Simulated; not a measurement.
# Ga₈As₇P: an alloy's bands

An alloy of GaP and GaAs with 87.5 % of GaAs (Ga₈As₇P, 16 atoms in one periodic arrangement; its atoms are relaxed, its cell lies between those of the end members). The parent structure has space group F4̄3m. The map gives the weight that the alloy's states hold at each wave vector k of the two-atom cell. For this picture levels are drawn 160 meV wide (full width at half height); bright means much weight. Computed with PBE (a plane-wave cutoff of 420 eV and 6 × 6 × 6 k-points). Zero is the highest filled state on the path.

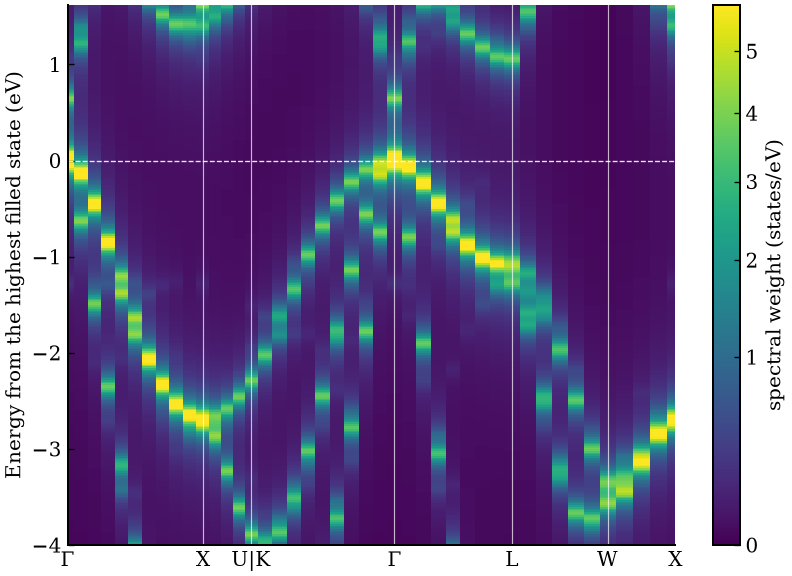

Listed are the band edges at the labelled points, among levels that hold over a fifth of a state. Levels within 0.08 eV are counted together, so the share can exceed one. Of the labelled points, Γ has the lowest empty level, at 0.65 eV.

```
point  highest filled level (eV)  small-cell states held  lowest empty level (eV)  small-cell states held 
    Γ                       0.00                    2.94                     0.65                     0.97
    X                      −2.66                    1.00                     1.40                     0.66
    U                      −2.29                    0.95                 over 1.6                        –
    K                      −2.29                    0.95                 over 1.6                        –
    L                      −1.04                    1.25                     1.05                     0.98
    W                      −3.31                    0.91                 over 1.6                        –
```

Semilocal gaps are too small as a rule, and one small cell can't show the smooth broadening of a true random alloy. Spin–orbit coupling is left out.

Run time: 1.7 min on 4 threads of Arm Neoverse V1, shared host (SCF, states at listed k-points and DOS, PBE, Ga8As7P, 16 atoms, k-mesh 6×6×6, cutoff 420 eV).
